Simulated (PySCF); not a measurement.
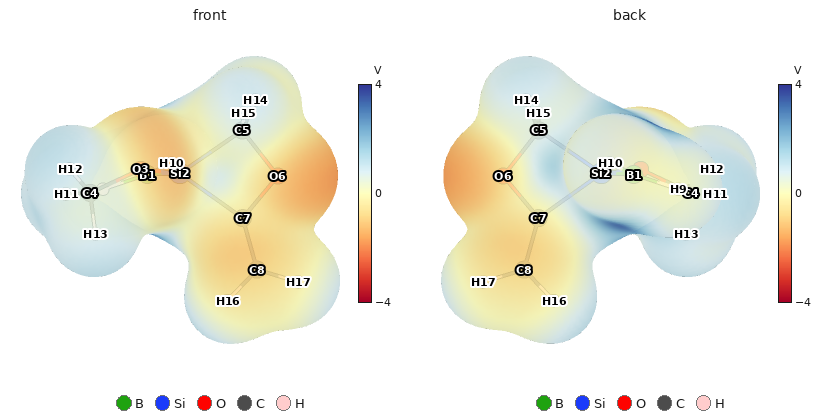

C$_{4}$H$_{9}$BO$_{2}$Si. The molecular electrostatic potential painted on the density surface at 0.004 e/bohr³, seen from the front and from behind; red is negative and blue positive.

Geometry: GFN2-xTB.

Theory: PBE0/def2-SVPD, SCF density, gas phase (PySCF 2.14.0).

```xyz
17

B    -1.1482   -1.6193    1.0126
Si    0.0154   -0.1575    0.4820
O     1.5051   -0.5047   -0.0931
C     1.9336   -1.5503   -0.9154
C     0.2467    1.4557    1.5169
O    -0.6140    2.2167    0.6571
C    -0.8766    1.3286   -0.3564
C    -1.5684    1.6207   -1.4490
H    -1.0029   -2.6902    0.5641
H    -2.0512   -1.4708    1.7372
H     1.4054   -2.4780   -0.6856
H     3.0020   -1.6931   -0.7501
H     1.7639   -1.2972   -1.9641
H    -0.1508    1.4691    2.5322
H     1.2426    1.9007    1.5244
H    -1.7480    0.8730   -2.1995
H    -1.9615    2.6086   -1.6233
```

> Which sites attract a positive test charge, and which a negative one?

A positive charge is drawn to the negative regions and a negative charge to the positive ones. The most negative region (about −1.7 V) lies over O6, the most positive (about +3.2 V) over B1. O6 is a likely acceptor of a hydrogen bond.

> What dipole moment does the calculation give?

Its dipole moment is 3.04 D.

The TDDFT PBE0/def2-SVPD run behind this (17 atoms in its input) needed 1.8 min of wall time on one thread of Arm Neoverse V1, with a peak memory of 0.97 GiB. The host was shared, so the time is rough.
